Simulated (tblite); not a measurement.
**Geometry relaxation of SiPH3F2 (part 1 of 2)**

- system: SiPH3F2
- method: GFN2-xTB geometry optimisation, gas phase (tblite 0.8.0)

It belongs to a series of runs on one base structure; here: PH2 replaced by SiH3.

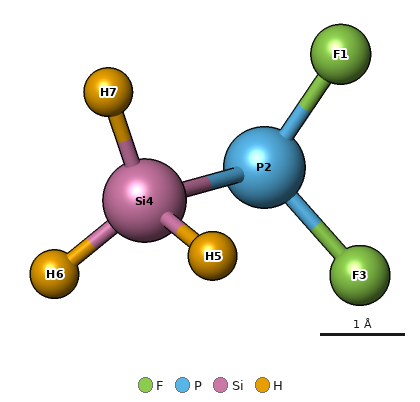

*The starting structure (ball-and-stick view, seen at a tilt; atoms are numbered from 1 in the order of the input).*

Bond lengths as drawn: F–P 1.73 to 1.74 Å, H–Si 1.45 to 1.50 Å and P–Si 2.21 Å.

**Summary**

| quantity | value |
| --- | --- |
| outcome | converged |
| total energy | −416.9996 eV |
| hardware | 1 CPU thread, shared host |
| peak memory | 0.18 GiB |

**Input file**
```
{"job": {"kind": "relax", "xc": "GFN2-xTB", "basis": "xTB"}, "charge": 0, "multiplicity": 1}
F      1.726000     1.539600     0.139500
P      1.174000     0.105900    -0.656300
F      2.123100    -1.179000     0.024400
Si    -0.943300    -0.091400    -0.041300
H     -0.876700    -0.597000     1.366300
H     -1.690000    -1.035200    -0.853700
H     -1.509900     1.262100    -0.006000
```

The first line tells a small driver script what to run in tblite; the rest is the geometry in Å.

Run as:
```bash
OMP_NUM_THREADS=1 python <driver script> task.json out
```

**Output**
```
step      E/eV     max force
  0    -416.31291    2.806
  1    -416.54236    1.742
  2    -416.76923    1.338
  3    -416.85139    1.212
  4    -416.93701    0.774
  5    -416.95377    0.631
  6    -416.97654    0.328
  7    -416.98085    0.243
  8    -416.98499    0.116
  9    -416.98589    0.112
 10    -416.98836    0.125
 11    -416.98976    0.142
 12    -416.99240    0.126
 13    -416.99337    0.075
 14    -416.99366    0.036
 15    -416.99376    0.034
 16    -416.99392    0.044
 17    -416.99420    0.066
 18    -416.99452    0.071
 19    -416.99473    0.045
 20    -416.99481    0.029
 21    -416.99488    0.032
 22    -416.99501    0.046
 23    -416.99519    0.055
 24    -416.99534    0.047
 25    -416.99542    0.022
 26    -416.99545    0.022
 27    -416.99549    0.028
 28    -416.99555    0.033
 29    -416.99563    0.029
 30    -416.99567    0.015
 31    -416.99568    0.011
 32    -416.99569    0.012
 33    -416.99572    0.020
 34    -416.99578    0.036
 35    -416.99590    0.054
 36    -416.99610    0.059
 37    -416.99632    0.048
 38    -416.99650    0.038
 39    -416.99665    0.046
 40    -416.99688    0.076
 41    -416.99737    0.117
 42    -416.99806    0.142
 43    -416.99869    0.098
 44    -416.99888    0.126
 45    -416.99927    0.035
 46    -416.99937    0.026
 47    -416.99945    0.037
 48    -416.99952    0.032
 49    -416.99958    0.012
 50    -416.99960    0.005
```

**Trajectory as extended XYZ (Å, eV, eV/Å), 51 frames, from step=0 to step=50**
```
7
Properties=species:S:1:pos:R:3:forces:R:3 step=0 energy=-416.31291
F     1.7260    1.5396    0.1395   -0.6630  -1.7490  -0.1300
P     1.1740    0.1059   -0.6563    2.5470   0.3900  -1.1120
F     2.1231   -1.1790    0.0244   -1.2410   1.5160   0.0520
Si   -0.9433   -0.0914   -0.0413   -0.5820  -0.1030   1.9680
H    -0.8767   -0.5970    1.3663   -0.2880   0.0910  -0.3570
H    -1.6900   -1.0352   -0.8537    0.1420  -0.0110  -0.2400
H    -1.5099    1.2621   -0.0060    0.0840  -0.1340  -0.1800
7
Properties=species:S:1:pos:R:3:forces:R:3 step=1 energy=-416.54236
F     1.7165    1.5146    0.1376   -0.4080  -1.3730   0.0770
P     1.2104    0.1114   -0.6722    1.2930   0.2420  -1.1420
F     2.1054   -1.1573    0.0251   -0.8980   1.2180   0.2230
Si   -0.9516   -0.0929   -0.0132   -0.0280  -0.0850   0.9690
H    -0.8808   -0.5957    1.3612   -0.2270  -0.0540   0.0810
H    -1.6879   -1.0354   -0.8571    0.2230   0.1220  -0.0750
H    -1.5087    1.2602   -0.0086    0.0440  -0.0690  -0.1330
7
Properties=species:S:1:pos:R:3:forces:R:3 step=2 energy=-416.76923
F     1.6982    1.4550    0.1400    0.0300  -0.5470   0.4550
P     1.2703    0.1223   -0.7202   -0.4980   0.0250  -1.2420
F     2.0660   -1.1046    0.0338   -0.2460   0.5190   0.5240
Si   -0.9552   -0.0965    0.0320    0.4770   0.1000  -0.6910
H    -0.8906   -0.5974    1.3628   -0.0900  -0.3150   0.8370
H    -1.6788   -1.0308   -0.8610    0.3000   0.2670   0.1640
H    -1.5066    1.2570   -0.0144    0.0270  -0.0500  -0.0480
7
Properties=species:S:1:pos:R:3:forces:R:3 step=3 energy=-416.85139
F     1.6915    1.4235    0.1481    0.0960  -0.3210   0.4110
P     1.2869    0.1270   -0.7588   -0.8140  -0.0270  -0.8980
F     2.0468   -1.0762    0.0454   -0.1190   0.3220   0.4560
Si   -0.9501   -0.0961    0.0390    0.5910   0.0470  -0.7390
H    -0.8958   -0.6030    1.3766   -0.0380  -0.2280   0.6270
H    -1.6707   -1.0250   -0.8600    0.2600   0.2320   0.1650
H    -1.5053    1.2548   -0.0174    0.0240  -0.0250  -0.0230
7
Properties=species:S:1:pos:R:3:forces:R:3 step=4 energy=-416.93701
F     1.6832    1.3709    0.1671    0.0440  -0.1490   0.0400
P     1.2958    0.1335   -0.8296   -0.7540  -0.0650   0.1630
F     2.0158   -1.0283    0.0705   -0.1180   0.1700   0.0570
Si   -0.9307   -0.0954    0.0384    0.5710  -0.0320  -0.3360
H    -0.9039   -0.6141    1.4047    0.0470   0.0160   0.0000
H    -1.6541   -1.0126   -0.8559    0.1520   0.0960   0.0730
H    -1.5026    1.2510   -0.0223    0.0590  -0.0360   0.0040
7
Properties=species:S:1:pos:R:3:forces:R:3 step=5 energy=-416.95377
F     1.6830    1.3629    0.1700    0.0020  -0.1430  -0.0400
P     1.2847    0.1331   -0.8351   -0.5570  -0.0500   0.2930
F     2.0106   -1.0204    0.0743   -0.1510   0.1570  -0.0260
Si   -0.9198   -0.0956    0.0325    0.4320  -0.0180  -0.1100
H    -0.9041   -0.6153    1.4083    0.0600   0.0700  -0.1480
H    -1.6498   -1.0097   -0.8543    0.1300   0.0550   0.0310
H    -1.5014    1.2499   -0.0228    0.0850  -0.0710   0.0000
7
Properties=species:S:1:pos:R:3:forces:R:3 step=6 energy=-416.97654
F     1.6833    1.3500    0.1722   -0.0690  -0.0890  -0.0990
P     1.2511    0.1308   -0.8310   -0.0210   0.0080   0.2200
F     2.0001   -1.0071    0.0779   -0.1870   0.0820  -0.0870
Si   -0.8923   -0.0959    0.0204   -0.0540   0.0070   0.3000
H    -0.9018   -0.6144    1.4078    0.0780   0.1190  -0.2950
H    -1.6403   -1.0044   -0.8512    0.1180   0.0060  -0.0280
H    -1.4968    1.2459   -0.0232    0.1360  -0.1330  -0.0110
7
Properties=species:S:1:pos:R:3:forces:R:3 step=7 energy=-416.98085
F     1.6825    1.3471    0.1712   -0.0520  -0.0260  -0.0490
P     1.2459    0.1306   -0.8276   -0.0090   0.0140   0.0940
F     1.9962   -1.0043    0.0773   -0.1470   0.0180  -0.0400
Si   -0.8893   -0.0959    0.0227   -0.1120   0.0020   0.2160
H    -0.9004   -0.6126    1.4038    0.0750   0.0820  -0.1930
H    -1.6373   -1.0036   -0.8511    0.1240   0.0120  -0.0190
H    -1.4943    1.2436   -0.0234    0.1210  -0.1020  -0.0090
7
Properties=species:S:1:pos:R:3:forces:R:3 step=8 energy=-416.98499
F     1.6804    1.3435    0.1697   -0.0170   0.0710   0.0310
P     1.2395    0.1307   -0.8232   -0.0540   0.0180  -0.0790
F     1.9883   -1.0009    0.0764   -0.0760  -0.0800   0.0360
Si   -0.8888   -0.0960    0.0293   -0.0960  -0.0020  -0.0280
H    -0.8970   -0.6091    1.3958    0.0640  -0.0100   0.0580
H    -1.6305   -1.0020   -0.8512    0.1120   0.0060  -0.0130
H    -1.4885    1.2387   -0.0239    0.0660  -0.0020  -0.0040
7
Properties=species:S:1:pos:R:3:forces:R:3 step=9 energy=-416.98589
F     1.6798    1.3435    0.1698   -0.0220   0.0640   0.0210
P     1.2371    0.1310   -0.8235   -0.0310   0.0180  -0.0630
F     1.9854   -1.0011    0.0768   -0.0790  -0.0750   0.0270
Si   -0.8896   -0.0960    0.0301   -0.0660  -0.0050  -0.0360
H    -0.8954   -0.6086    1.3952    0.0610  -0.0210   0.0840
H    -1.6275   -1.0016   -0.8514    0.0920  -0.0130  -0.0290
H    -1.4864    1.2377   -0.0240    0.0450   0.0310  -0.0030
7
Properties=species:S:1:pos:R:3:forces:R:3 step=10 energy=-416.98836
F     1.6766    1.3448    0.1705   -0.0420   0.0220  -0.0230
P     1.2299    0.1325   -0.8259    0.0350   0.0150   0.0300
F     1.9735   -1.0035    0.0784   -0.0940  -0.0370  -0.0190
Si   -0.8938   -0.0963    0.0320    0.0610  -0.0110  -0.0080
H    -0.8886   -0.6078    1.3960    0.0480  -0.0310   0.1050
H    -1.6155   -1.0011   -0.8535    0.0130  -0.0810  -0.0840
H    -1.4788    1.2362   -0.0247   -0.0210   0.1230  -0.0020
7
Properties=species:S:1:pos:R:3:forces:R:3 step=11 energy=-416.98976
F     1.6740    1.3462    0.1706   -0.0440   0.0020  -0.0350
P     1.2265    0.1338   -0.8270    0.0520   0.0110   0.0620
F     1.9648   -1.0057    0.0791   -0.0910  -0.0180  -0.0320
Si   -0.8957   -0.0967    0.0333    0.1030  -0.0050   0.0130
H    -0.8836   -0.6077    1.3981    0.0390  -0.0260   0.0860
H    -1.6081   -1.0022   -0.8562   -0.0170  -0.0990  -0.0940
H    -1.4746    1.2374   -0.0251   -0.0430   0.1350   0.0000
7
Properties=species:S:1:pos:R:3:forces:R:3 step=12 energy=-416.99240
F     1.6673    1.3496    0.1702   -0.0330  -0.0220  -0.0340
P     1.2202    0.1367   -0.8283    0.0580   0.0000   0.0760
F     1.9439   -1.0115    0.0801   -0.0610   0.0060  -0.0360
Si   -0.8980   -0.0974    0.0364    0.1220   0.0140   0.0300
H    -0.8718   -0.6082    1.4045    0.0190  -0.0060   0.0200
H    -1.5921   -1.0069   -0.8641   -0.0440  -0.0900  -0.0660
H    -1.4661    1.2426   -0.0260   -0.0620   0.0970   0.0100
7
Properties=species:S:1:pos:R:3:forces:R:3 step=13 energy=-416.99337
F     1.6640    1.3512    0.1696   -0.0160  -0.0160  -0.0120
P     1.2187    0.1379   -0.8280    0.0370  -0.0030   0.0360
F     1.9342   -1.0144    0.0800   -0.0310   0.0000  -0.0150
Si   -0.8974   -0.0974    0.0380    0.0710   0.0220   0.0100
H    -0.8665   -0.6086    1.4079    0.0110   0.0070  -0.0170
H    -1.5860   -1.0105   -0.8685   -0.0240  -0.0480  -0.0170
H    -1.4636    1.2466   -0.0262   -0.0490   0.0370   0.0160
7
Properties=species:S:1:pos:R:3:forces:R:3 step=14 energy=-416.99366
F     1.6632    1.3515    0.1694   -0.0040  -0.0050   0.0060
P     1.2195    0.1381   -0.8273    0.0170  -0.0010  -0.0020
F     1.9325   -1.0152    0.0797   -0.0150  -0.0110   0.0030
Si   -0.8958   -0.0969    0.0381    0.0200   0.0210  -0.0110
H    -0.8655   -0.6087    1.4085    0.0120   0.0120  -0.0290
H    -1.5859   -1.0122   -0.8696    0.0010  -0.0140   0.0150
H    -1.4646    1.2484   -0.0258   -0.0320  -0.0010   0.0170
7
Properties=species:S:1:pos:R:3:forces:R:3 step=15 energy=-416.99376
F     1.6633    1.3513    0.1694    0.0010   0.0000   0.0120
P     1.2204    0.1380   -0.8271    0.0100   0.0000  -0.0140
F     1.9327   -1.0154    0.0796   -0.0110  -0.0160   0.0100
Si   -0.8949   -0.0964    0.0377   -0.0020   0.0170  -0.0210
H    -0.8656   -0.6085    1.4080    0.0140   0.0130  -0.0280
H    -1.5867   -1.0127   -0.8693    0.0120  -0.0010   0.0250
H    -1.4659    1.2487   -0.0254   -0.0230  -0.0120   0.0160
7
Properties=species:S:1:pos:R:3:forces:R:3 step=16 energy=-416.99392
F     1.6632    1.3511    0.1698    0.0070   0.0040   0.0170
P     1.2220    0.1379   -0.8272    0.0010   0.0030  -0.0250
F     1.9323   -1.0161    0.0798   -0.0070  -0.0180   0.0150
Si   -0.8935   -0.0953    0.0367   -0.0280   0.0090  -0.0300
H    -0.8651   -0.6080    1.4067    0.0170   0.0120  -0.0230
H    -1.5872   -1.0137   -0.8685    0.0240   0.0130   0.0340
H    -1.4682    1.2491   -0.0244   -0.0140  -0.0220   0.0130
7
Properties=species:S:1:pos:R:3:forces:R:3 step=17 energy=-416.99420
F     1.6627    1.3508    0.1707    0.0160   0.0050   0.0200
P     1.2242    0.1379   -0.8278   -0.0080   0.0050  -0.0300
F     1.9297   -1.0180    0.0803   -0.0030  -0.0160   0.0180
Si   -0.8917   -0.0930    0.0347   -0.0540  -0.0030  -0.0380
H    -0.8630   -0.6067    1.4040    0.0220   0.0110  -0.0130
H    -1.5864   -1.0156   -0.8667    0.0320   0.0250   0.0360
H    -1.4721    1.2494   -0.0223   -0.0040  -0.0280   0.0070
7
Properties=species:S:1:pos:R:3:forces:R:3 step=18 energy=-416.99452
F     1.6617    1.3504    0.1722    0.0250   0.0000   0.0180
P     1.2263    0.1384   -0.8289   -0.0140   0.0070  -0.0200
F     1.9240   -1.0211    0.0814   -0.0010  -0.0050   0.0140
Si   -0.8902   -0.0900    0.0319   -0.0610  -0.0130  -0.0330
H    -0.8586   -0.6046    1.4003    0.0260   0.0090   0.0000
H    -1.5832   -1.0180   -0.8645    0.0250   0.0250   0.0230
H    -1.4766    1.2497   -0.0195    0.0000  -0.0230  -0.0020
7
Properties=species:S:1:pos:R:3:forces:R:3 step=19 energy=-416.99473
F     1.6608    1.3502    0.1735    0.0270  -0.0080   0.0120
P     1.2269    0.1390   -0.8300   -0.0120   0.0060  -0.0030
F     1.9182   -1.0236    0.0825    0.0000   0.0070   0.0060
Si   -0.8901   -0.0880    0.0298   -0.0400  -0.0130  -0.0150
H    -0.8541   -0.6028    1.3977    0.0260   0.0070   0.0070
H    -1.5792   -1.0197   -0.8630    0.0050   0.0100   0.0020
H    -1.4792    1.2497   -0.0176   -0.0060  -0.0100  -0.0090
7
Properties=species:S:1:pos:R:3:forces:R:3 step=20 energy=-416.99481
F     1.6608    1.3500    0.1742    0.0250  -0.0120   0.0080
P     1.2265    0.1394   -0.8303   -0.0080   0.0050   0.0080
F     1.9153   -1.0244    0.0829   -0.0010   0.0110   0.0000
Si   -0.8909   -0.0875    0.0291   -0.0150  -0.0070   0.0010
H    -0.8516   -0.6020    1.3970    0.0230   0.0060   0.0080
H    -1.5770   -1.0202   -0.8628   -0.0110  -0.0050  -0.0130
H    -1.4797    1.2496   -0.0171   -0.0130   0.0010  -0.0110
7
Properties=species:S:1:pos:R:3:forces:R:3 step=21 energy=-416.99488
F     1.6613    1.3497    0.1747    0.0220  -0.0130   0.0050
P     1.2259    0.1398   -0.8304   -0.0040   0.0050   0.0130
F     1.9136   -1.0246    0.0832   -0.0020   0.0120  -0.0030
Si   -0.8919   -0.0875    0.0287    0.0030  -0.0010   0.0110
H    -0.8497   -0.6015    1.3968    0.0200   0.0060   0.0060
H    -1.5759   -1.0204   -0.8630   -0.0200  -0.0140  -0.0210
H    -1.4801    1.2495   -0.0172   -0.0180   0.0060  -0.0110
7
Properties=species:S:1:pos:R:3:forces:R:3 step=22 energy=-416.99501
F     1.6631    1.3488    0.1759    0.0150  -0.0130   0.0020
P     1.2251    0.1405   -0.8302    0.0010   0.0040   0.0180
F     1.9111   -1.0247    0.0837   -0.0030   0.0100  -0.0070
Si   -0.8935   -0.0874    0.0280    0.0260   0.0070   0.0240
H    -0.8459   -0.6002    1.3965    0.0140   0.0050   0.0030
H    -1.5749   -1.0212   -0.8635   -0.0290  -0.0220  -0.0280
H    -1.4817    1.2493   -0.0174   -0.0230   0.0090  -0.0120
7
Properties=species:S:1:pos:R:3:forces:R:3 step=23 energy=-416.99519
F     1.6664    1.3471    0.1779    0.0050  -0.0080   0.0000
P     1.2245    0.1417   -0.8298    0.0060   0.0040   0.0170
F     1.9079   -1.0249    0.0843   -0.0050   0.0030  -0.0110
Si   -0.8954   -0.0869    0.0267    0.0430   0.0130   0.0310
H    -0.8400   -0.5981    1.3956    0.0060   0.0040   0.0010
H    -1.5744   -1.0228   -0.8642   -0.0310  -0.0220  -0.0260
H    -1.4856    1.2490   -0.0177   -0.0240   0.0060  -0.0130
7
Properties=species:S:1:pos:R:3:forces:R:3 step=24 energy=-416.99534
F     1.6702    1.3451    0.1803   -0.0020   0.0000   0.0010
P     1.2247    0.1428   -0.8292    0.0080   0.0040   0.0100
F     1.9053   -1.0251    0.0849   -0.0060  -0.0060  -0.0120
Si   -0.8964   -0.0859    0.0252    0.0380   0.0110   0.0250
H    -0.8341   -0.5957    1.3943   -0.0010   0.0020   0.0030
H    -1.5752   -1.0248   -0.8646   -0.0190  -0.0070  -0.0120
H    -1.4912    1.2486   -0.0180   -0.0180  -0.0040  -0.0150
7
Properties=species:S:1:pos:R:3:forces:R:3 step=25 energy=-416.99542
F     1.6722    1.3441    0.1815   -0.0030   0.0050   0.0040
P     1.2255    0.1433   -0.8288    0.0060   0.0050   0.0020
F     1.9047   -1.0254    0.0850   -0.0060  -0.0110  -0.0100
Si   -0.8961   -0.0851    0.0244    0.0190   0.0030   0.0110
H    -0.8317   -0.5945    1.3934   -0.0020   0.0010   0.0070
H    -1.5764   -1.0258   -0.8645   -0.0040   0.0080   0.0010
H    -1.4948    1.2483   -0.0181   -0.0100  -0.0120  -0.0150
7
Properties=species:S:1:pos:R:3:forces:R:3 step=26 energy=-416.99545
F     1.6727    1.3439    0.1819   -0.0020   0.0060   0.0060
P     1.2261    0.1435   -0.8286    0.0030   0.0050  -0.0020
F     1.9048   -1.0257    0.0848   -0.0050  -0.0110  -0.0080
Si   -0.8954   -0.0847    0.0243    0.0050  -0.0020   0.0020
H    -0.8314   -0.5942    1.3932   -0.0010   0.0000   0.0090
H    -1.5772   -1.0259   -0.8642    0.0040   0.0160   0.0090
H    -1.4963    1.2480   -0.0184   -0.0050  -0.0150  -0.0150
7
Properties=species:S:1:pos:R:3:forces:R:3 step=27 energy=-416.99549
F     1.6731    1.3438    0.1824    0.0000   0.0060   0.0080
P     1.2267    0.1437   -0.8285    0.0010   0.0050  -0.0050
F     1.9047   -1.0262    0.0844   -0.0030  -0.0100  -0.0070
Si   -0.8946   -0.0844    0.0244   -0.0080  -0.0070  -0.0050
H    -0.8311   -0.5939    1.3932    0.0000   0.0010   0.0100
H    -1.5778   -1.0256   -0.8639    0.0120   0.0210   0.0140
H    -1.4977    1.2473   -0.0191   -0.0010  -0.0150  -0.0140
```

The GFN2-xTB geometry optimisation behind this (7 atoms in its input) took 0.16 s of wall time on one thread of Arm Neoverse V1. The machine was shared with other jobs, which can slow a run.
